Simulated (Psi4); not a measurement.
# AlI (iodoaluminum) at HSE06/def2-TZVPPD (core potential)

What is the vertical ionisation energy of AlI (iodoaluminum) at HSE06/def2-TZVPPD (core potential)? 

The results are computed with Psi4 1.11.

4 further runs of the same task are left out: 2 that didn't finish, 2 set aside as unsound or not needed.

## Step 1: The system as given

AlI has 2 atoms, charge 0, and is taken as a singlet. As SMILES, `[Al][I]`. The bond length is the measured one.

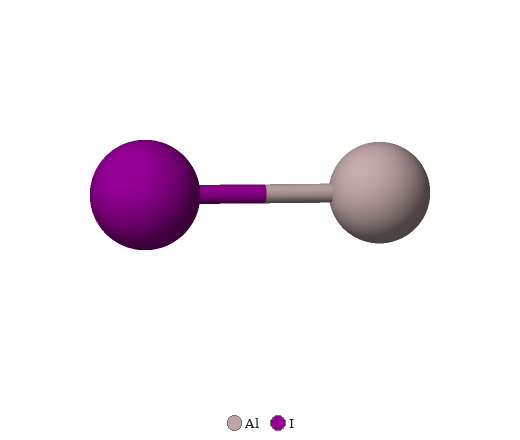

The structure, seen from a chosen angle (aluminium light grey, iodine purple).

## Step 2: A single-point energy at HSE06/def2-TZVPPD (core potential)

calc.inp

```
memory 1600 MB

molecule mol {
  0 1
  Al     0.000000     0.000000     0.000000
  I      0.000000     0.000000     2.537102
  symmetry c1
}

set {
  basis def2-TZVPPD
  puream true
  e_convergence 1e-09
  d_convergence 1e-08
  scf_type pk
  dft_radial_points 99
  dft_spherical_points 590
}

energy_value, wavefunction = energy('hse06', return_wfn=True)
oeprop(wavefunction, 'MAYER_INDICES', 'WIBERG_LOWDIN_INDICES', 'QUADRUPOLE', title='HSE06')
print_variables()
```

Command:

```
$ psi4 -i calc.inp -o calc.out -n 1
```

calc.out:

```text
[...]
    !!!  WARNING: ECP capability is in beta. Please check occupations closely.  !!!
[...]
  Running in c1 symmetry.
[...]
  Nuclear repulsion =   67.787023725396139
[...]
  Multiplicity = 1
[...]
  Nalpha       = 19
  Nbeta        = 19
[...]
    Number of basis functions: 107
[...]
   @RKS iter   1:  -539.35307298668408   -1.65736e+00   1.08763e-02 ADIIS/DIIS
[...]
   @RKS iter  14:  -540.10033626331665    1.02318e-12   1.73563e-09 DIIS
[...]
    Orbital Energies [Eh]
    ---------------------
    Doubly Occupied:
       1A    -56.183352     2A     -6.872268     3A     -4.880642
       4A     -4.878573     5A     -4.878573     6A     -4.201461
       7A     -2.731202     8A     -2.731202     9A     -2.727854
      10A     -1.908198    11A     -1.907040    12A     -1.907040
      13A     -1.905096    14A     -1.905095    15A     -0.681840
      16A     -0.366002    17A     -0.270459    18A     -0.270459
      19A     -0.233312
[...]
  @RKS Final Energy:  -540.10033626331665
   => Energetics <=
    Nuclear Repulsion Energy =             67.7870237253961392
    One-Electron Energy =                -990.5368234545734367
    Two-Electron Energy =                 414.1680895398538951
    DFT Exchange-Correlation Energy =     -31.5186260739932891
    Empirical Dispersion Energy =           0.0000000000000000
    VV10 Nonlocal Energy =                  0.0000000000000000
    Total Energy =                       -540.1003362633166489
[...]
 Multipole Moments:
 ------------------------------------------------------------------------------------
     Multipole            Electronic (a.u.)      Nuclear  (a.u.)        Total (a.u.)
 ------------------------------------------------------------------------------------
 L = 1.  Multiply by 2.5417464519 to convert [e a0] to [Debye]
 Dipole X            :         -0.0000000            0.0000000           -0.0000000
 Dipole Y            :          0.0000001            0.0000000            0.0000001
 Dipole Z            :         29.7180138          -30.3836614           -0.6656476
 Magnitude           :                                                    0.6656476
 L = 2.  Multiply by 1.3450342976 to convert [e a0^2] to [Debye ang]
 Quadrupole XX       :        -29.1279281            0.0000000          -29.1279281
 Quadrupole XY       :         -0.0000000            0.0000000           -0.0000000
[...]
```

Wall time 38 s (1 thread of Intel Xeon Platinum 8259CL at 2.50GHz (Skylake/Cascade Lake), shared host); peak memory 0.73 GiB.

## Step 3: The doublet cation: energy and gradient at UHSE06/def2-TZVPPD (core potential)

ali.xyz

```xyz
2
AlI
Al     0.000000     0.000000     0.000000
I      0.000000     0.000000     2.537102
```

run_ase.py

```python
import numpy as np
from ase.calculators.psi4 import Psi4
from ase.io import read

a = read('ali.xyz')
calc = Psi4(atoms=a, method='hse06', basis='def2-TZVPPD', memory='1600MB', num_threads=1, charge=1, multiplicity=2, label='ali', reference='uks')
calc.psi4.set_options({'puream': True, 'e_convergence': 1e-09, 'd_convergence': 1e-08, 'scf_type': 'pk', 'dft_radial_points': 99, 'dft_spherical_points': 590, 'maxiter': 100})
a.calc = calc

forces = a.get_forces()
print(f'energy: {a.get_potential_energy():.6f} eV')
print('forces / eV A^-1')
print(np.round(forces, 5))
```

Command:

```
$ python run_ase.py
```

ali.dat:

```text
[...]
    !!!  WARNING: ECP capability is in beta. Please check occupations closely.  !!!
[...]
  Running in c1 symmetry.
[...]
  Nuclear repulsion =   67.787023725396139
[...]
  Multiplicity = 2
[...]
  Nalpha       = 19
  Nbeta        = 18
[...]
    Number of basis functions: 107
[...]
   @UKS iter   1:  -539.08176686539980   -1.38606e+00   1.02481e-02 ADIIS/DIIS
[...]
   @UKS iter  15:  -539.78028188592350    5.65365e-10   3.30879e-09 DIIS
[...]
   @S^2 Observed:                7.577909883E-01
[...]
    Orbital Energies [Eh]
    ---------------------
    Alpha Occupied:
       1A    -56.474070     2A     -7.105102     3A     -5.119826
       4A     -5.108018     5A     -5.108018     6A     -4.488632
       7A     -3.017987     8A     -3.017987     9A     -3.016016
      10A     -2.145999    11A     -2.142134    12A     -2.142134
      13A     -2.132240    14A     -2.132239    15A     -0.909187
      16A     -0.607092    17A     -0.488123    18A     -0.480737
      19A     -0.480737
    Alpha Virtual:
      20A     -0.307429    21A     -0.307429    22A     -0.227315
      23A     -0.148418    24A     -0.118432    25A     -0.118431
[...]
  @UKS Final Energy:  -539.78028188592350
   => Energetics <=
    Nuclear Repulsion Energy =             67.7870237253961392
    One-Electron Energy =                -981.2719345945331497
    Two-Electron Energy =                 405.0168200350493066
    DFT Exchange-Correlation Energy =     -31.3121910518358355
    Empirical Dispersion Energy =           0.0000000000000000
    VV10 Nonlocal Energy =                  0.0000000000000000
    Total Energy =                       -539.7802818859235003
[...]
 Multipole Moments:
 ------------------------------------------------------------------------------------
     Multipole            Electronic (a.u.)      Nuclear  (a.u.)        Total (a.u.)
 ------------------------------------------------------------------------------------
 L = 1.  Multiply by 2.5417464519 to convert [e a0] to [Debye]
 Dipole X            :          0.0000001            0.0000000            0.0000001
 Dipole Y            :         -0.0000003            0.0000000           -0.0000003
 Dipole Z            :         27.3561493          -30.3836614           -3.0275121
 Magnitude           :                                                    3.0275121
[...]
  -Total Gradient:
     Atom            X                  Y                   Z
    ------   -----------------  -----------------  -----------------
       1        0.000000000607    -0.000000002676    -0.021288798189
       2       -0.000000279671    -0.000000515014     0.021299361935
[...]
```

Standard output:

```text
energy: -14688.169619 eV
forces / eV A^-1
[[-0.00000e+00  0.00000e+00  1.09471e+00]
 [ 1.00000e-05  3.00000e-05 -1.09526e+00]]
```

It took 79 s on 1 thread of Intel Xeon Platinum 8259CL at 2.50GHz (Skylake/Cascade Lake), shared host; peak memory 0.75 GiB.

## Step 4: Outcome

Level: HSE06/def2-TZVPPD (core potential).

| quantity | value |
| --- | --- |
| singlet AlI: total energy | -540.10034 Eh |
| singlet AlI: dipole moment | 1.69 D |
| singlet AlI: HOMO energy | -6.35 eV |
| singlet AlI: LUMO energy | -2.29 eV |
| singlet AlI: HOMO–LUMO gap | 4.06 eV |
| doublet cation: total energy | -539.78028 Eh |
| doublet cation: HOMO energy (highest over α and β) | -12.97 eV |
| doublet cation: LUMO energy (lowest over α and β) | -11.04 eV |
| doublet cation: ⟨S²⟩ | 0.758 |
| doublet cation: largest force on an atom | 1.095 eV/Å |
| vertical ionisation energy (to the doublet cation) | 8.709 eV |

In words: The vertical ionisation energy comes to 8.71 eV (840 kJ/mol). −ε(HOMO) before ionisation, 6.35 eV, is 2.36 eV below this ionisation energy.
